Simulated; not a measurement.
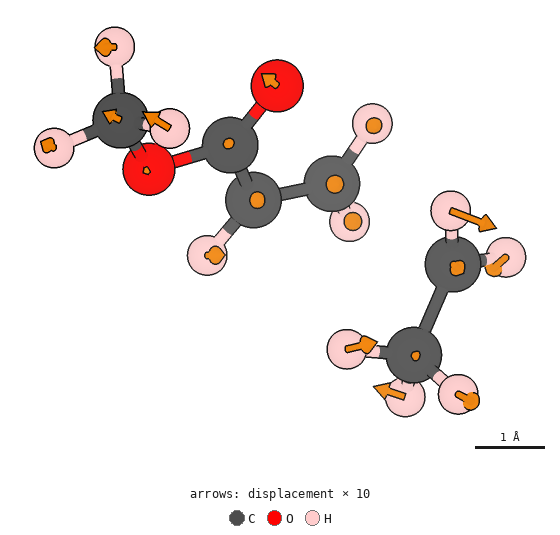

A saddle-point search of C6H11O2 (multiplicity 2). The starting structure is drawn; orange arrows show the displacements, 10 times their true length. The two geometries are superimposed by the best rigid fit.

A ball-and-stick model, seen from a free direction.

The reaction that was planned forms C1–C7 (atoms numbered from 1 in input order).

All numbers below come from UKS PBE0-D4/def2-TZVP.

### Atoms of which element are displaced furthest, and by how much?

Hydrogen: up to 0.079 Å, against 0.042 Å for carbon.

### What happened in the run?

An H atom moves most after the best rigid fit: 0.079 Å. By element the largest moves are H 0.079 Å, C 0.042 Å, O 0.034 Å. Among the contacts that change: C–H 1.094 → 1.084 Å, C–H 1.108 → 1.100 Å, C–C 1.350 → 1.343 Å, C–O 1.413 → 1.421 Å. The search converged after 15 steps with a largest force component of 0.0039 eV/Å and a curvature of −1.52 eV/Å² along the mode that it followed.

Limits of the set-up: the start holds two separate molecules, 2.5 Å apart at their closest, whose relative position is a soft coordinate.

Run time: the run behind this (19 atoms in its input) took 4.6 min (wall time) on one NVIDIA H100 GPU, with 4 threads (processor not recorded). The GPU was shared with other jobs. The program was a development build.
